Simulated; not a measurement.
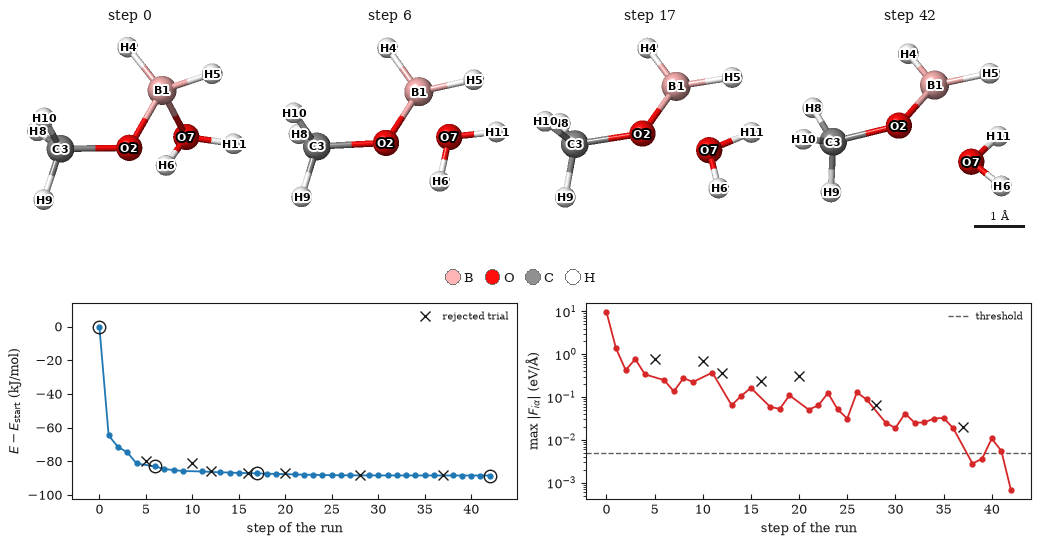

Frames of a relaxation of CH7BO2 (started from a transition state, displaced along its imaginary mode), marked on the history of the run. Style: ball-and-stick. Shown at a tilt.

The calculation used RKS PBE0-D4/def2-TZVP.

The input:
```yaml
crystal:
  periodic: [false, false, false]
  atoms:
    - {symbol: B, position_ang: [0.034942, 0.952866, 0.382972]}
    - {symbol: O, position_ang: [0.159068, -0.487656, 0.474656]}
    - {symbol: C, position_ang: [-0.870450, -1.292071, -0.016712]}
    - {symbol: H, position_ang: [-0.936275, 1.388046, -0.183138]}
    - {symbol: H, position_ang: [0.437187, 1.571578, 1.349179]}
    - {symbol: H, position_ang: [1.245587, 0.115522, -0.516324]}
    - {symbol: O, position_ang: [1.291280, 0.945452, -0.721884]}
    - {symbol: H, position_ang: [-1.234756, -0.953312, -0.997916]}
    - {symbol: H, position_ang: [-0.507150, -2.320332, -0.120046]}
    - {symbol: H, position_ang: [-1.700966, -1.279746, 0.689443]}
    - {symbol: H, position_ang: [2.081533, 1.359653, -0.340230]}
basis:
  gaussian: {orbitals: def2-TZVP}
hamiltonian: {xc: pbe0, dispersion: d4}
relax: {f_tol: 0.005, max_steps: 200}
```

Command:
```bash
dft run in.yaml --threads 4 --pin off --events-out ev --progress --plain --max-ram 9574MiB
```

**Describe the path.**

After 35 accepted moves (42 points after the start) the energy has fallen by 88.4 kJ/mol. Largest force component: 9.9 eV/Å at the start, 0.00066 eV/Å at the end. The line search rejected the trial steps at points 5, 10, 12, 16, 20, 28, 37 of the run, counted from 0. The forces were under the threshold at step 38 (counted from 0), but the run went on from there. The atom that moves furthest after the best rigid fit is H6 (1.20 Å). Largest moves by element: H 1.20 Å, O 0.69 Å, B 0.30 Å, C 0.23 Å. Some distances before and after: B1–H6 1.725 → 2.651 Å, B1–O7 1.673 → 2.323 Å, H6–O7 0.856 → 0.961 Å, B1–O2 1.449 → 1.351 Å. Bonds break, among them: B1–O7 (1.67 → 2.32 Å). Among the angles between lasting bonds that change: H6–O7–H11 111.3° → 105.5°, H4–B1–H5 117.1° → 121.7°, O2–B1–H4 117.2° → 120.6°. Among other motions, groups turn about O2–C3 by about 60°, B1–O2 by about 25°. Cost: 71 s on 4 threads of Arm Neoverse V1, on a shared host. From step 0 to 6: H6 moves most (0.53 Å), energy −83.1 kJ/mol. From step 6 to 17: H atoms move most (0.41 Å), energy −4.11 kJ/mol. From step 17 to 42: H atoms move most (0.46 Å), energy −1.27 kJ/mol.

```tsv
step	E − E(0), kJ/mol	largest force component, eV/Å	note
0	0.00	9.8841	
1	-64.68	1.3729	
2	-71.46	0.4272	
3	-74.63	0.7714	
4	-81.29	0.3391	
5	-79.95	0.7819	rejected
6	-83.07	0.2487	
7	-84.61	0.1353	
8	-85.23	0.2774	
9	-85.78	0.2254	
10	-80.77	0.6797	rejected
12	-85.55	0.3636	rejected
13	-86.56	0.0643	
15	-86.92	0.1641	
17	-87.17	0.0591	
18	-87.38	0.0529	
20	-87.21	0.3040	rejected
22	-87.97	0.0639	
23	-88.04	0.1242	
25	-88.25	0.0313	
27	-88.34	0.0881	
29	-88.38	0.0251	
30	-88.40	0.0189	
32	-88.42	0.0251	
34	-88.43	0.0315	
35	-88.44	0.0326	
37	-88.44	0.0201	rejected
39	-88.44	0.0036	
40	-88.44	0.0108	
42	-88.44	0.0007
```
